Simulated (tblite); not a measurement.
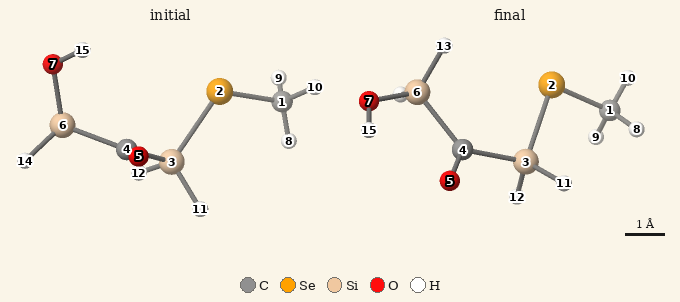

The structure of C$_{2}$H$_{8}$O$_{2}$SeSi$_{2}$ before (left) and after (right) a relaxation, at one scale.

The picture is a ball-and-stick view, seen at a tilt.

All numbers below come from GFN2-xTB geometry optimisation, gas phase in tblite 0.8.0. 

### Summarise the run.

The atom that moves furthest after the best rigid fit is H13 (3.01 Å). Largest moves by element: H 3.01 Å, O 1.21 Å, Si 0.95 Å, C 0.50 Å, Se 0.39 Å. Near-neighbour distances that change, for instance: Si6–O7 1.706 → 1.618 Å, C4–Si6 1.857 → 1.934 Å, Si3–C4 1.850 → 1.925 Å, O7–H15 0.992 → 0.957 Å. Bond angles that change, for instance: C1–Se2–Si3 114.7° → 96.7°, Si3–C4–Si6 116.5° → 125.1°, H13–Si6–H14 108.4° → 115.0°. Among other motions, groups turn about Si3–C4 by about 75°, C4–Si6 by about 65°, C1–Se2 by about 55°. The energy falls by 17.3 kcal/mol in 258 geometry steps. Cost: 3.4 s on 1 thread of Arm Neoverse N1 (shared host).
